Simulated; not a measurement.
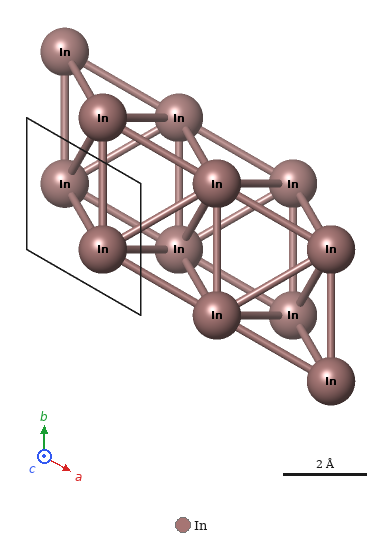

**Figure 1.** The input geometry (ball-and-stick view of the cell of the calculation, repeated 3 × 2 × 1, along the c axis). An atom can appear more than once, as a periodic image.

**Single-point calculation of In**

- system: In (2 atoms in the cell)
- method: DFT, PBE, plane waves, PAW (unnamed code)

Input
```yaml
crystal:
  lattice:
    - [3.2041104192, 0.0, 0.0]
    - [-1.6020552096, 2.7748410196, 0.0]
    - [0.0, 0.0, 5.1025520661]
  atoms:
    - { symbol: In, position: [0.3333333333, 0.6666666667, 0.25] }
    - { symbol: In, position: [0.6666666667, 0.3333333333, 0.75] }
kpoints:
  mp_grid: { grid: [13, 13, 7] }
scf:
  occupations: { method: fermi_dirac, width: 0.1 }
hamiltonian:
  xc: pbe
  pseudopotentials: { kind: paw, source: jth }
output:
  forces: true
  stress: true
  eigenvalues: true
  populations: true
```

Machine: 1 thread of Arm Neoverse V1, 112 GiB of memory available, shared host.

Launch command:
```bash
dft run input.yaml --threads 1 --pin off --max-ram 2048MiB --backend cpu --events-out ev --progress --plain --runs-dir out
```

Output
```
Warning: [file] the checks of this In dataset prove no rule for summing its radial tables, as where they were carried onto another mesh than they were made on, and Gregory's rule is taken, under which a leading mesh point left out moves its sums only by what lay on the interval it spanned. That does not make them correct, and they differ from Quantum ESPRESSO's on this file; a re-export a fraction of a mesh step off can move them. hamiltonian.pseudopotentials.radial_quadrature: simpson_from_first_knot sums it by `pw.x`'s rule; on a PAW file no value gives `pw.x`'s numbers. What more to know: hamiltonian.pseudopotentials.radial_quadrature, in the input reference
Engine: dft, aarch64-unknown-linux-gnu
Pseudopotentials: kind: paw
Pseudopotential: In, paw, valence charge 13, recommended cutoff 9000 eV (normal), In.paw
Functional definition: PBE
  parameter kappa = 0.804
  parameter beta = 0.06672455060314922
  exchange = pbe_x(kappa = kappa, mu = beta*pi^2/3)
  correlation = pbe_c(beta = beta)
Error: memory limit exceeded: the `cold-start seed` phase needs 3.07 GiB against the run's memory maximum of 2.00 GiB; largest carriers: wavefunctions 1.87 GiB, plane-wave basis 0.47 GiB, ion tables 0.35 GiB, unmodelled-tail allowance 0.28 GiB, fft grid 0.04 GiB; this run sums exchange and correlation above basis.xc_grid: 1 (its plan line states the level, which a resume's fixed deck keeps): xc box scratch, where this phase holds it, is freed by typing basis.xc_grid: 1 where that is served, the dense box, on which forces and the stress change with where the atoms sit on the grid; above 1 it holds sets of fields, each of the dense FFT grid's size, one where xc_sum_sets_ram_shed is told, and more where that grid is small for the threads, which a lower --threads can ease, or where more sets divide its points along the first axis more evenly among the threads; basis.xc_grid: 2 can take less where it holds more than four sets; beside a kernel that the sum folds it holds no such fields, which stand under nonlocal-correlation fold; on files that bring a core charge a lower level frees more under converged xc re-evaluation or converged xc re-evaluation excess, where this phase holds it, and far more under ion tables or, behind the SCF, source scf tables, which hold that charge on the exchange–correlation grid, the cube of the level in points for each point of the dense grid (where the key is left out runs that use forces, runs that use the stress, dielectric runs by a finite field, finite-displacement phonons, runs of phonons.displacement_patterns under a GGA or a meta-GGA, phonons by method: dfpt, dielectric runs by the response, runs on support functions, runs on PAW files under a meta-GGA or a hybrid on one, runs at kind: all_electron or under a hybrid on a GGA, runs under a text's formulas of a gradient, and runs on PAW files that evaluate rPW86 or Becke's exchange or LYP's correlation can take a finer level, which can go by the root key accuracy; a number is taken as typed; a frozen pass over a finer state takes that state's level too); a lower level also moves a phonon response's frequencies, a U that a linear-response series measures and a field's Born charges, by the response (dielectric, § Limitations, in the input reference) or by a finite field; with basis.ecutrho_ratio left out a phonons.method: dfpt run under a GGA can take a denser grid at level 1, and more memory; under checkpoint.post_process_only, output.atomic_orbital_hamiltonian's pass stands at its saved state's level: that level is lowered only in the run that saves the state, and a lower --threads takes less chiefly on a dense grid that is small for the threads; a later phase of this entry needs more than this one; a spill directory would not be enough: with 84 of 84 wavefunction blocks spilled the largest phase would still need 2.27 GiB
with nothing else changed it takes a maximum of at least 3.08 GiB, with nothing to spare, and 3.38 GiB leaves up to a tenth: --max-ram 3.38GiB where that set the maximum, else more of the term that did, and with no share typed, where 3.38 GiB is over 0.88 of the host's memory or its container's limit, a share of 0.88 or more that holds the maximum too (--max-ram-frac F), where one does; The budget is ten elevenths of this run's memory maximum, which was set by `override`, `--max-ram`. Only more of that lifts it, as far as the next of its terms, where there is one: `probe`, the memory found free on the host or within its container's limit (plus what this process already holds); `hard-limit-fraction`, `--max-ram-frac`'s share of the host's memory or its container's limit, at most the whole. Or run on fewer --threads (every phase holds memory for each worker), or reduce the deck (k-points, bands, cutoff, basis.xc_grid; a resume cannot: its deck is fixed); --dry-run prints the memory plan (there is none under scf.eigensolver.kind: dense, nor of a phonons: deck that is refused for the q-mesh of its integrals; under relax.cell it leaves out what runs after the relaxation; the manual's page Python interface lists what else it leaves out, under The engine at run.memory_plan())
```

What the run reported

| quantity | value |
| --- | --- |
| outcome | refused by the program |
| space group (tolerance 0.01 Å) | P6₃/mmc (194) |

Settings chosen away from the usual ones: hamiltonian.pseudopotentials = {"kind": "paw", "source": "jth"}, hamiltonian.xc = "pbe". The program refused the input: “memory limit exceeded: the `cold-start seed` phase needs 3.07 GiB against the run's memory maximum of 2.00 GiB; largest carriers: wavefunctions 1.87 GiB, plane-wave basis 0.47 GiB, ion tables 0.35 GiB, unmodelled-tail allowance 0.28 GiB, fft grid 0.04 GiB …”

Timing: the unnamed-code run behind this (2 atoms in its input) lasted 9.9 s of wall time on one thread of Arm Neoverse V1. The machine was shared with other jobs. The unnamed code was a development build.
